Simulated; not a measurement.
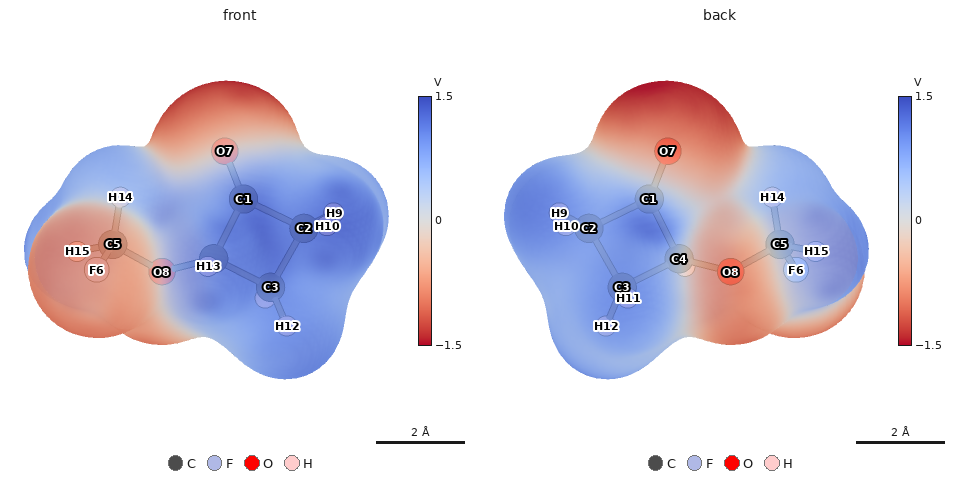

Figure. C₅H₇FO₂. The molecular electrostatic potential painted on the density surface at 0.002 e/bohr³, seen from the front and from behind; red is negative and blue positive.

Geometry: r2SCAN-D4/def2-SVP.

Method: isolated molecule in a Gaussian basis; Kohn-Sham density functional theory, functional PBE0.

Input file:

```
crystal:
  periodic: [false, false, false]
  atoms:
    - symbol: C
      position_ang: [0.350902, 0.371246, -0.084119]
    - symbol: C
      position_ang: [1.830063, 0.093051, 0.195719]
    - symbol: C
      position_ang: [1.355368, -1.175391, 0.957978]
    - symbol: C
      position_ang: [-0.074301, -0.598374, 1.036909]
    - symbol: C
      position_ang: [-2.373071, -0.919665, 0.835997]
    - symbol: F
      position_ang: [-2.703799, -0.649412, 2.149626]
    - symbol: O
      position_ang: [-0.251980, 0.927212, -0.961292]
    - symbol: O
      position_ang: [-1.119950, -1.494901, 0.761489]
    - symbol: H
      position_ang: [2.480266, -0.023186, -0.684794]
    - symbol: H
      position_ang: [2.266003, 0.858788, 0.859521]
    - symbol: H
      position_ang: [1.354494, -2.062667, 0.307741]
    - symbol: H
      position_ang: [1.845783, -1.413206, 1.911373]
    - symbol: H
      position_ang: [-0.247033, -0.057643, 1.988791]
    - symbol: H
      position_ang: [-2.420382, 0.033384, 0.278926]
    - symbol: H
      position_ang: [-3.087148, -1.658175, 0.439445]
basis:
  gaussian:
    orbitals: def2-SVPD
hamiltonian:
  xc: {name: PBE0}
output:
  forces: true
  orbitals: {seedname: orbitals}
```

Command:

```sh
dft run input.yaml --threads 2 --pin off --max-ram 5220MiB --events-out events.jsonl --progress --plain --runs-dir runs
```

### Describe the electrostatic potential map.

The most negative region (about −1.5 V, or −35 kcal/mol for a unit charge) lies over O7, the most positive (about +1.3 V, or +30 kcal/mol for a unit charge) over C1, C2, C4 and H10. O7 is a likely acceptor of a hydrogen bond.

Time and hardware: the run behind this (15 atoms in its input) took 6.6 s (wall time) on 2 threads of Intel Xeon 6975P-C (Granite Rapids). The host was shared, so the time is rough. The program was a development build.
